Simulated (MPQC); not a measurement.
**C2Si at 5 levels**

Wanted: a comparison of 5 runs (HF/STO-3G, HF/3-21G, HF/def2-SVP, PBE0/def2-SVP, SVWN5/6-311+G**) of C2Si. 

The calculation is run with MPQC 2.3.1.

1 further run of the same task is left out (it didn't finish).

### 1 The molecule

C2Si: 3 atoms, total charge 0, spin state singlet. Geometry: relaxed at GFN2-xTB.

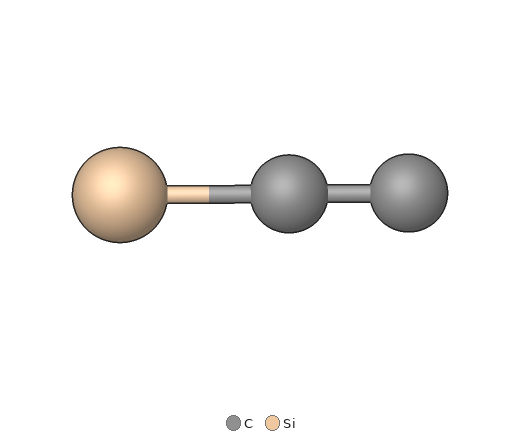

Viewed from a chosen angle; carbon grey, silicon light orange.

### 2 Energy and gradient at HF/STO-3G (run 1)

input.in reads:

```
% C2Si
molecule<Molecule>: (
   symmetry = c1
   unit = bohr
   { atoms geometry } = {
      C  [ -2.10105420   1.39369191  -0.98789213 ]
      C  [ -0.25543428   0.16860136  -0.12018658 ]
      Si [ 2.35648848  -1.56231218   1.10807871 ]
   }
)
basis<GaussianBasisSet>: (
   name = "STO-3G"
   molecule = $:molecule
   basisdir = "."
   puream = yes
)
mpqc: (
   checkpoint = no
   savestate = no
   restart = no
   do_energy = yes
   do_gradient = yes
   optimize = no
   mole<CLHF>: (
      molecule = $:molecule
      basis = $:basis
      total_charge = 0
      memory = 1000000000
      print_evals = yes
      print_npa = yes
      maxiter = 120
      value_accuracy = 1e-08
      guess_wavefunction<CLHF>: (
         molecule = $:molecule
         total_charge = 0
         memory = 1000000000
         value_accuracy = 1e-3
         basis<GaussianBasisSet>: (
            name = "STO-3G"
            molecule = $:molecule
         )
      )
   )
)
```

The basis set STO-3G is read from a file made from the Basis Set Exchange's data (not shown).

On the command line:

```bash
$ mpqc -o input.out input.in
```

Output:

```text
MPQC: Massively Parallel Quantum Chemistry
[...]
      CLSCF::init: total charge = 0
[...]
      nbasis = 19
[...]
      iter     1 energy = -358.0402222797 delta = 4.81300e-01
[...]
  LUMO is    14   A =   0.160742
  total scf energy = -360.1724029666
[...]
Value of the MolecularEnergy: -360.1724029666
  Gradient of the MolecularEnergy:
      1   -0.0164186148
      2    0.0109059342
      3   -0.0077183339
      4   -0.0685463681
      5    0.0453947819
      6   -0.0322372701
      7    0.0849649829
      8   -0.0563007160
      9    0.0399556040
  Function Parameters:
    value_accuracy    = 3.405701e-09 (1.000000e-08) (computed)
[...]
      symmetry = c1
[...]
```

Run time: 0.16 s. Hardware: 1 thread of Arm Neoverse V2, shared host.

### 3 Energy and forces at HF/3-21G (run 2)

mol.in reads:

```
% emacs should use -*- KeyVal -*- mode
molecule<Molecule>: (
    symmetry = c1
    unit = angstrom
    { atoms geometry } = {
        C  [ -1.111830     0.737510    -0.522770 ]
        C  [ -0.135170     0.089220    -0.063600 ]
        Si [ 1.247000    -0.826740     0.586370 ]
    }
)
basis<GaussianBasisSet>: (
    name = "3-21G"
    molecule = $:molecule
    basisdir = "."
    puream = yes
)
mpqc: (
    checkpoint = no
    savestate = no
    restart = no
    do_energy = yes
    do_gradient = yes
    optimize = no
    mole<CLHF>: (
        molecule = $:molecule
        basis = $:basis
        total_charge = 0
        memory = 1000000000
        print_evals = yes
        print_npa = yes
        maxiter = 120
        value_accuracy = 1e-08
        guess_wavefunction<CLHF>: (
            molecule = $:molecule
            total_charge = 0
            memory = 1000000000
            value_accuracy = 1e-3
            basis<GaussianBasisSet>: (
                name = "3-21G"
                molecule = $:molecule
            )
        )
    )
)
```

The basis set 3-21G is read from a file made from the Basis Set Exchange's data (not shown).

On the command line:

```bash
$ mpqc -o mol.out mol.in
```

Output:

```text
MPQC: Massively Parallel Quantum Chemistry
[...]
      CLSCF::init: total charge = 0
[...]
      nbasis = 31
[...]
      iter     1 energy = -359.3943435385 delta = 2.48088e-01
[...]
  LUMO is    14   A =  -0.013828
  total scf energy = -362.5578980854
[...]
Value of the MolecularEnergy: -362.5578980854
  Gradient of the MolecularEnergy:
      1    0.0134345069
      2   -0.0089049966
      3    0.0063174194
      4   -0.0561013574
      5    0.0371712922
      6   -0.0263825497
      7    0.0426668504
      8   -0.0282662956
      9    0.0200651303
  Function Parameters:
    value_accuracy    = 5.727308e-09 (1.000000e-08) (computed)
[...]
      symmetry = c1
[...]
```

It took 0.34 s on 1 thread of Arm Neoverse V2, shared host.

Run 3 isn't shown in full; the table further down has it.

### 4 Energy and forces at PBE0/def2-SVP (run 4)

run.in reads:

```
molecule<Molecule>: (
  symmetry = c1
  unit = bohr
  { atoms geometry } = {
    C  [ -2.10105420 1.39369191 -0.98789213 ]
    C  [ -0.25543428 0.16860136 -0.12018658 ]
    Si [ 2.35648848 -1.56231218 1.10807871 ]
  }
)
basis<GaussianBasisSet>: (
  name = "def2-SVP"
  molecule = $:molecule
  basisdir = "."
  puream = yes
)
mpqc: (
  checkpoint = no
  savestate = no
  restart = no
  do_energy = yes
  do_gradient = yes
  optimize = no
  mole<CLKS>: (
    molecule = $:molecule
    basis = $:basis
    total_charge = 0
    memory = 1000000000
    print_evals = yes
    print_npa = yes
    maxiter = 120
    value_accuracy = 1e-08
    functional<SumDenFunctional>: (
      a0 = 0.25
      coefs = [ 0.75 1 ]
      funcs: [ <PBEXFunctional>: () <PBECFunctional>: () ]
    )
    integrator<RadialAngularIntegrator>: ( grid = xfine )
    guess_wavefunction<CLHF>: (
      molecule = $:molecule
      total_charge = 0
      memory = 1000000000
      value_accuracy = 1e-3
      basis<GaussianBasisSet>: (
        name = "STO-3G"
        molecule = $:molecule
      )
    )
  )
)
```

The basis set def2-SVP is read from a file made from the Basis Set Exchange's data (not shown).

On the command line:

```bash
$ mpqc -o run.out run.in
```

Output:

```text
MPQC: Massively Parallel Quantum Chemistry
[...]
      CLSCF::init: total charge = 0
[...]
      nbasis = 19
[...]
      iter     1 energy = -358.0402222797 delta = 4.81300e-01
[...]
  Integrated electron density error = 0.000053014367
  iter     1 energy = -364.8609504399 delta = 2.02095e-01
  Integrated electron density error = 0.000017829075
  iter     2 energy = -365.0223413820 delta = 6.86822e-02
[...]
  Integrated electron density error = -0.000000149177
  iter    13 energy = -365.1397023602 delta = 6.48689e-08
  Integrated electron density error = -0.000000149177
  iter    14 energy = -365.1397023602 delta = 1.79316e-08
  Integrated electron density error = -0.000000149177
  iter    15 energy = -365.1397023602 delta = 1.30575e-08
[...]
  LUMO is    14   A =  -0.135154
  total scf energy = -365.1397023602
[...]
  Integrated electron density error = -0.000000151973
  Total Gradient:
[...]
Value of the MolecularEnergy: -365.1397023602
  Gradient of the MolecularEnergy:
      1    0.0354900422
      2   -0.0235566602
      3    0.0166853638
      4   -0.0721572229
      5    0.0478559282
      6   -0.0339278326
      7    0.0366671807
      8   -0.0242992681
      9    0.0172424688
  Closed Shell Kohn-Sham (CLKS) Parameters:
    Function Parameters:
[...]
        symmetry = c1
[...]
```

Wall time 8.1 s (1 thread of Arm Neoverse V2, shared host).

### 5 Energy and gradient at SVWN5/6-311+G(d,p) (run 5)

job.in reads:

```
% emacs should use -*- KeyVal -*- mode
molecule<Molecule>: (
   symmetry = c1
   unit = angstrom
   { atoms geometry } = {
      C  [ -1.111830     0.737510    -0.522770 ]
      C  [ -0.135170     0.089220    -0.063600 ]
      Si [ 1.247000    -0.826740     0.586370 ]
   }
)
basis<GaussianBasisSet>: (
   name = "6-311+G**"
   molecule = $:molecule
   basisdir = "."
   puream = yes
)
mpqc: (
   checkpoint = no
   savestate = no
   restart = no
   do_energy = yes
   do_gradient = yes
   optimize = no
   mole<CLKS>: (
      molecule = $:molecule
      basis = $:basis
      total_charge = 0
      memory = 1000000000
      print_evals = yes
      print_npa = yes
      maxiter = 120
      value_accuracy = 1e-08
      functional<StdDenFunctional>: ( name = "SVWN5" )
      integrator<RadialAngularIntegrator>: ( grid = xfine )
      guess_wavefunction<CLHF>: (
         molecule = $:molecule
         total_charge = 0
         memory = 1000000000
         value_accuracy = 1e-3
         basis<GaussianBasisSet>: (
            name = "STO-3G"
            molecule = $:molecule
         )
      )
   )
)
```

The basis set 6-311+G** is read from a file made from the Basis Set Exchange's data (not shown).

On the command line:

```bash
$ mpqc job.in > job.out
```

Output:

```text
MPQC: Massively Parallel Quantum Chemistry
[...]
      CLSCF::init: total charge = 0
[...]
      nbasis = 19
[...]
      iter     1 energy = -358.0402224845 delta = 4.81300e-01
[...]
  Integrated electron density error = -0.000042981359
  iter     1 energy = -363.1587078539 delta = 1.60099e-01
  Integrated electron density error = 0.000439353836
  iter     2 energy = -363.3066289771 delta = 1.34950e-01
[...]
  Integrated electron density error = -0.000000097200
  iter    16 energy = -363.6864520775 delta = 2.70228e-07
  Integrated electron density error = -0.000000097201
  iter    17 energy = -363.6864520775 delta = 1.14840e-07
  Integrated electron density error = -0.000000097201
  iter    18 energy = -363.6864520775 delta = 2.94394e-08
[...]
  LUMO is    14   A =  -0.173842
  total scf energy = -363.6864520775
[...]
  Integrated electron density error = -0.000000102965
  Total Gradient:
[...]
Value of the MolecularEnergy: -363.6864520775
  Gradient of the MolecularEnergy:
      1    0.0282981029
      2   -0.0187855693
      3    0.0133039756
      4   -0.0620009224
      5    0.0411201224
      6   -0.0291504891
      7    0.0337028195
      8   -0.0223345531
      9    0.0158465135
  Closed Shell Kohn-Sham (CLKS) Parameters:
    Function Parameters:
[...]
        symmetry = c1
[...]
```

Run time: 19 s. Hardware: 1 thread of Arm Neoverse V2, shared host; peak memory 0.53 GiB.

### 6 All runs side by side

| run | level | starting guess | integration grid | energy (Eh) | HOMO energy (eV) | LUMO energy (eV) | HOMO–LUMO gap (eV) | wall time |
| --- | --- | --- | --- | --- | --- | --- | --- | --- |
| 1 | HF/STO-3G | STO-3G | – | -360.172403 | -6.69 | 4.37 | 11.06 | 0.16 s |
| 2 | HF/3-21G | 3-21G | – | -362.557898 | -10.35 | -0.38 | 9.98 | 0.34 s |
| 3 | HF/def2-SVP | STO-2G | – | -364.337137 | -10.43 | -0.47 | 9.96 | 1.1 s |
| 4 | PBE0/def2-SVP | STO-3G | xfine | -365.139702 | -7.51 | -3.68 | 3.84 | 8.1 s |
| 5 | SVWN5/6-311+G** | STO-3G | xfine | -363.686452 | -6.29 | -4.73 | 1.56 | 19 s |

### 7 Results

```
                       quantity          value
            run 5: total energy  -363.68645 Eh
             run 5: HOMO energy       -6.29 eV
             run 5: LUMO energy       -4.73 eV
           run 5: HOMO–LUMO gap        1.56 eV
run 5: largest force on an atom     4.109 eV/Å
```

What this shows: The HOMO–LUMO gap runs from 1.56 eV (SVWN5/6-311+G**) to 11.06 eV (HF/STO-3G). The two ends differ in method and basis. Totals of different functionals can't be ranked against each other. In run 1 the basis is minimal, so the values are rough. All runs together took 28 s, the longest 19 s.
